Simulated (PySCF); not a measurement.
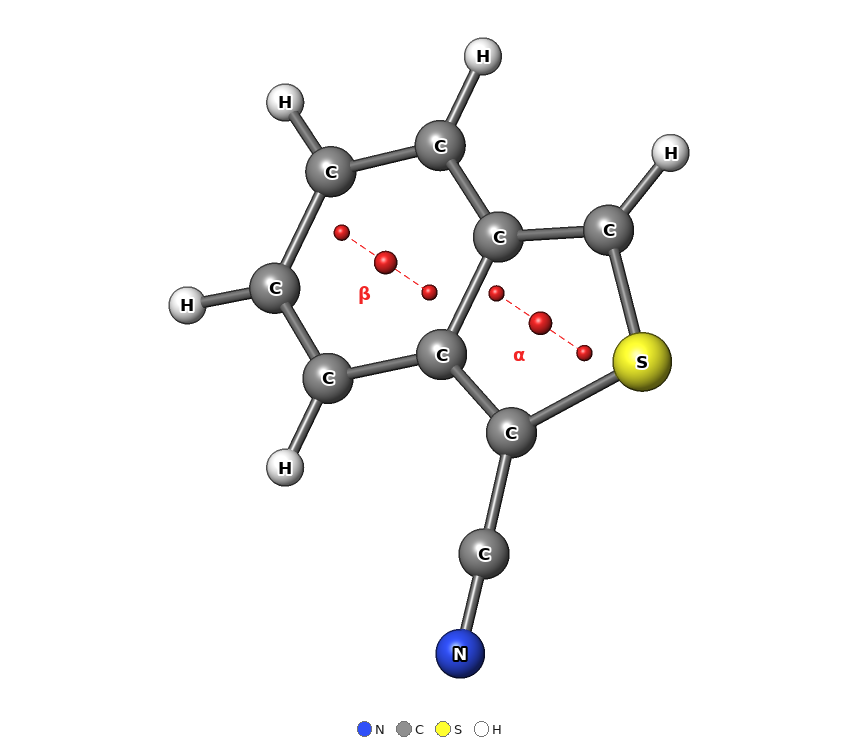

The small points mark where nucleus-independent chemical shifts (NICS) were computed: at the centre of each lettered ring and 1 Å above and below it. The geometry was computed by an optimisation with PBE0-D3(BJ)/def2-SVP. No frequency run is at hand to confirm it as a minimum. Properties computed with GIAO PBE0/pcSseg-1 NMR shielding, non-relativistic, IEF-PCM water (PySCF 2.14.0).

Give NICS(0), NICS(1) and the out-of-plane component NICS(1)zz for each ring (means of the two sides).

```
ring  members  NICS(0)  NICS(1)  NICS(1)zz
   α      C4S    −14.8    −13.6      −31.7
   β       C6     −6.3     −9.7      −22.7
```

Values in ppm.

> What do the values say about the ring currents?

Ring α: diatropic, as in an aromatic ring. Ring β: diatropic, as in an aromatic ring. NICS is one index among several.

Run time: the PBE0/pcSseg-1 NMR shielding run behind this (16 atoms in its input) needed 98 s of wall time on one thread (processor not recorded).
